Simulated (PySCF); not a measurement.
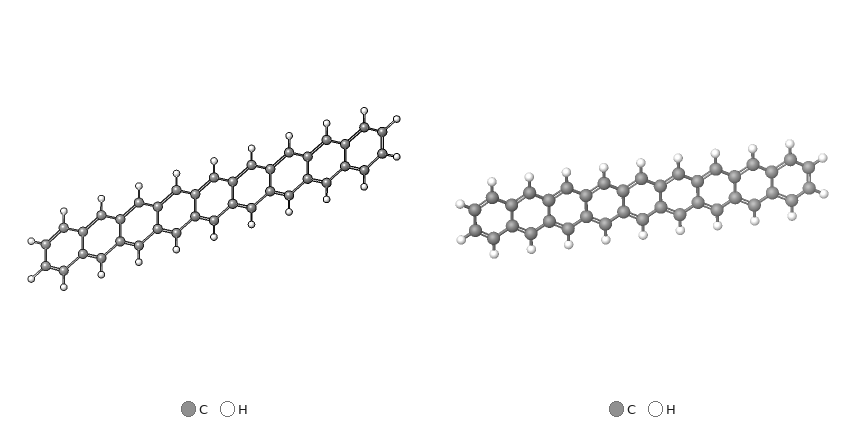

The same structure drawn twice, from different directions.

The computed structure is the end point of a GFN2-xTB optimisation. No frequency run is at hand to confirm it as a minimum.

### Count the atoms of each element.

C38H22, 60 atoms: 38 carbon and 22 hydrogen.

### What is its SMILES?

c1ccc2cc3cc4cc5cc6cc7cc8cc9ccccc9cc8cc7cc6cc5cc4cc3cc2c1

### Describe its rings.

Independent rings (smallest set): 9 of 6 members, 9 of them aromatic.

Cost: the KT3/pcSseg-1 NMR shielding run behind this (60 atoms in its input) took 68 s of wall time on 2 threads of Arm Neoverse V2, with a peak memory of 1.4 GiB. The host was shared with other jobs.
